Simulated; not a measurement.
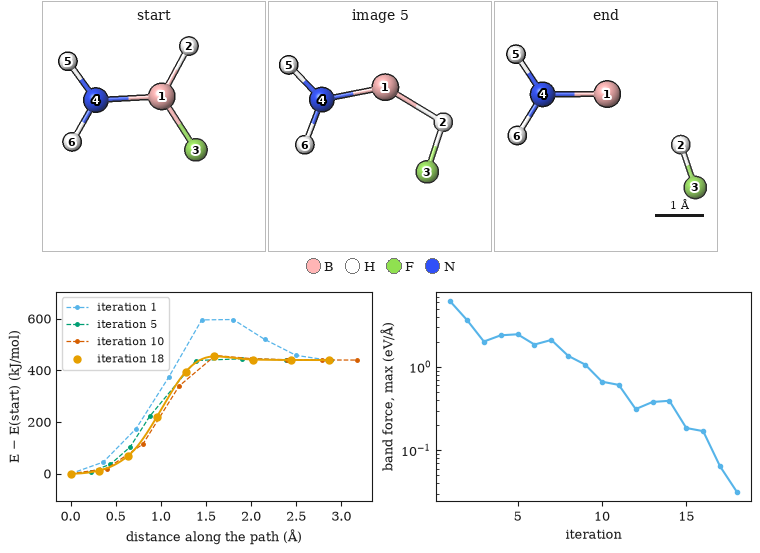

NEB run on BNH3F. Images are numbered from 0 (start) to 8 (end). The plot follows the band through its iterations. The picture is a ball-and-stick view, seen face on.

These are results of an electronic-structure code, RKS B3LYP-D4/def2-SVP, not measurements.

Input file:
```yaml
crystal:
  periodic: [false, false, false]
  atoms:
    - { symbol: B, position_ang: [0.109314, -0.021862, 0.107355] }
    - { symbol: H, position_ang: [0.150104, -0.463119, 1.230565] }
    - { symbol: F, position_ang: [1.232818, 0.453958, -0.446497] }
    - { symbol: "N", position_ang: [-1.078988, 0.003528, -0.621323] }
    - { symbol: H, position_ang: [-1.954534, -0.34229, -0.250794] }
    - { symbol: H, position_ang: [-1.136816, 0.369786, -1.565505] }
basis:
  gaussian: { orbitals: def2-SVP }
hamiltonian:
  xc: b3lyp
  dispersion: d4
neb:
  order_check: false
  images: 7
  f_tol: 0.05
  max_iterations: 60
  final_atoms:
    - { symbol: B, position_ang: [-0.5849792, -0.24170657, 0.26598519] }
    - { symbol: H, position_ang: [1.23718735, -0.00176594, 0.69017727] }
    - { symbol: F, position_ang: [2.06816508, 0.3236643, 0.34674836] }
    - { symbol: "N", position_ang: [-1.54584537, -0.07268732, -0.69028251] }
    - { symbol: H, position_ang: [-2.51856845, -0.34572156, -0.5596704] }
    - { symbol: H, position_ang: [-1.3340614, 0.33821808, -1.59915691] }
  initial_path:
    images:
      - { positions_ang: [[0.109314, -0.021862, 0.107355], [0.150104, -0.463119, 1.230565], [1.232818, 0.453958, -0.446497], [-1.078988, 0.003528, -0.621323], [-1.954534, -0.34229, -0.250794], [-1.136816, 0.369786, -1.565505]] }
      - { positions_ang: [[0.08209154, -0.0168741, 0.08033035], [0.30247775, -0.3249784, 1.21293823], [1.30216492, 0.31472876, -0.29900349], [-1.14502915, 0.00360405, -0.65936892], [-1.98424112, -0.44116776, -0.331203], [-1.23556594, 0.46468845, -1.54989217]] }
      - { positions_ang: [[0.05486909, -0.01188621, 0.0533057], [0.45485149, -0.1868378, 1.19531146], [1.37151184, 0.17549953, -0.15150998], [-1.2110703, 0.0036801, -0.69741483], [-2.01394823, -0.54004552, -0.411612], [-1.33431589, 0.5595909, -1.53427934]] }
      - { positions_ang: [[0.02764663, -0.00689831, 0.02628104], [0.60722524, -0.0486972, 1.1776847], [1.44085876, 0.03627029, -0.00401648], [-1.27711146, 0.00375615, -0.73546075], [-2.04365535, -0.63892328, -0.492021], [-1.43306583, 0.65449335, -1.51866652]] }
      - { positions_ang: [[0.00042417, -0.00191042, -0.00074361], [0.75959899, 0.0894434, 1.16005793], [1.51020569, -0.10295894, 0.14347703], [-1.34315261, 0.0038322, -0.77350667], [-2.07336247, -0.73780104, -0.57242999], [-1.53181578, 0.7493958, -1.50305369]] }
      - { positions_ang: [[-0.14592667, -0.06185945, 0.06593859], [0.87899608, 0.06664107, 1.04258776], [1.64969553, 0.00369687, 0.19429486], [-1.3938258, -0.01529768, -0.75270063], [-2.18466396, -0.63978117, -0.5692401], [-1.48237718, 0.64660137, -1.52707949]] }
      - { positions_ang: [[-0.29227751, -0.12180849, 0.13262079], [0.99839317, 0.04383873, 0.9251176], [1.78918538, 0.11035268, 0.2451127], [-1.44449899, -0.03442756, -0.73189459], [-2.29596546, -0.5417613, -0.5660502], [-1.43293859, 0.54380694, -1.5511053]] }
      - { positions_ang: [[-0.43862836, -0.18175753, 0.19930299], [1.11779026, 0.0210364, 0.80764744], [1.92867523, 0.21700849, 0.29593053], [-1.49517218, -0.05355744, -0.71108855], [-2.40726696, -0.44374143, -0.5628603], [-1.38349999, 0.44101251, -1.57513111]] }
      - { positions_ang: [[-0.5849792, -0.24170657, 0.26598519], [1.23718735, -0.00176594, 0.69017727], [2.06816508, 0.3236643, 0.34674836], [-1.54584537, -0.07268732, -0.69028251], [-2.51856845, -0.34572156, -0.5596704], [-1.3340614, 0.33821808, -1.59915691]] }
```

Command:
```bash
dft run input.yaml --threads 1 --pin off --max-ram 2048MiB --backend cpu --events-out ev --progress --plain --runs-dir out
```

**Judge this run.**

The result is final at these settings. The band converged in 18 iterations. The largest component of the band force went from 6.1 to 0.032 eV/Å. The climbing image converged on the top of the path. Its vibrational analysis gives one imaginary mode (848i cm⁻¹), as a transition state must have. The first iteration put the highest image at 596.9 kJ/mol. The energy climbs by 454.1 kJ/mol to image 5 and then falls by 14.1 kJ/mol, so the end point sits at +440.0 kJ/mol.

The run took 2.7 min on 1 thread of Arm Neoverse V1, with other jobs on the host, peak memory 0.1 GiB.
